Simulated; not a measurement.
The calculation's input:

```
crystal:
  periodic: [false, false, false]
  atoms:
    - {symbol: C, position_ang: [0.010949, 1.373508, -0.414051]}
    - {symbol: Al, position_ang: [-0.766950, -1.579163, 0.699195]}
    - {symbol: Ga, position_ang: [-1.745434, 0.658154, 0.022305]}
    - {symbol: Si, position_ang: [1.043004, -0.010600, -0.040916]}
    - {symbol: H, position_ang: [-0.929503, -3.074139, 1.238630]}
    - {symbol: H, position_ang: [0.280074, 2.366371, -0.788972]}
basis:
  gaussian:
    orbitals: def2-TZVPD
output:
  forces: true
  orbitals: {seedname: orbitals}
hamiltonian:
  xc: pbe0
```

Command:

```sh
dft run input.yaml --threads 2 --pin off --max-ram 4350MiB --events-out events.jsonl --progress --plain --runs-dir runs
```

Geometry: PBE0-D3(BJ)/def2-SVP.

Computed with isolated molecule in a Gaussian basis; Kohn-Sham density functional theory, functional PBE0.

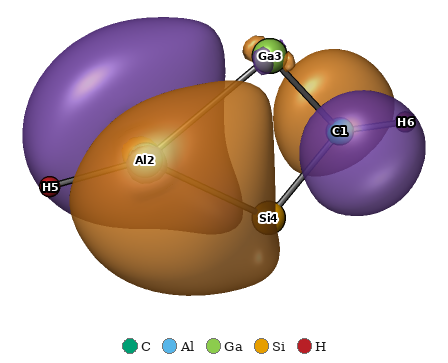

CH2AlGaSi. The LUMO at ±0.08 Å⁻³ᐟ² (orange and purple are the two phases), seen at a tilt.

What is the character of this orbital?

It lies mainly on Al2 (about 55 %), C1 (about 15 %), Si4 (about 10 %) and Ga3 (about 10 %); it changes sign across the molecular plane (π type); π-antibonding (a node) across C1–Ga3 and C1–Si4. Its energy is −2.61 eV.

Time and hardware: the run behind this (6 atoms in its input) took 8.1 s (wall time) on 2 threads of Arm Neoverse V1. The host was shared, so the time is rough. The program was a development build.
